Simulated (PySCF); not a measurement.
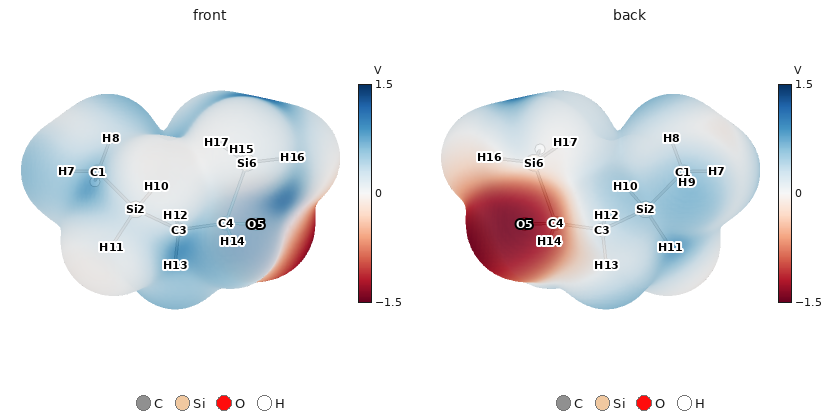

The picture shows: C3H11OSi2 (doublet). The molecular electrostatic potential painted on the density surface at 0.001 e/bohr³, seen from the front and from behind; the colour scale runs from red (negative) to blue (positive).

Geometry: GFN2-xTB.

Level of theory: UKS B3LYP, pcH-1 on C H O Si, non-relativistic, mean-field spin-orbit, GIAO in PySCF 2.14.0, density-fitted response routines.

```yaml
atoms:
  - { symbol: C, position_ang: [2.3847, -0.4791, 0.7398] }
  - { symbol: Si, position_ang: [1.3451, 0.6689, -0.3625] }
  - { symbol: C, position_ang: [-0.0623, -0.3754, -1.1085] }
  - { symbol: C, position_ang: [-1.4596, 0.1613, -0.9014] }
  - { symbol: O, position_ang: [-2.4813, -0.6948, -1.0170] }
  - { symbol: Si, position_ang: [-2.1635, 0.1323, 0.9437] }
  - { symbol: H, position_ang: [3.4115, -0.1363, 0.8181] }
  - { symbol: H, position_ang: [1.9791, -0.5255, 1.7471] }
  - { symbol: H, position_ang: [2.4070, -1.4935, 0.3496] }
  - { symbol: H, position_ang: [0.7914, 1.7689, 0.4423] }
  - { symbol: H, position_ang: [2.1615, 1.2504, -1.4385] }
  - { symbol: H, position_ang: [-0.0441, -1.3988, -0.7267] }
  - { symbol: H, position_ang: [0.0761, -0.4560, -2.1913] }
  - { symbol: H, position_ang: [-1.5797, 1.1594, -1.3672] }
  - { symbol: H, position_ang: [-1.8777, 1.4801, 1.4775] }
  - { symbol: H, position_ang: [-3.5865, -0.1567, 1.0475] }
  - { symbol: H, position_ang: [-1.3087, -0.8931, 1.5376] }
```

Q: Which sites attract a positive test charge, and which a negative one?

A: A positive charge is drawn to the negative regions and a negative charge to the positive ones. The most negative region (about −1.4 V) lies over O5, the most positive (about +1.0 V) over Si6. O5 is a likely acceptor of a hydrogen bond.

The PySCF run behind this (17 atoms in its input) took 85 s (wall time) on one thread of Arm Neoverse V2, with a peak memory of 1 GiB. The host was shared, so the time is rough.
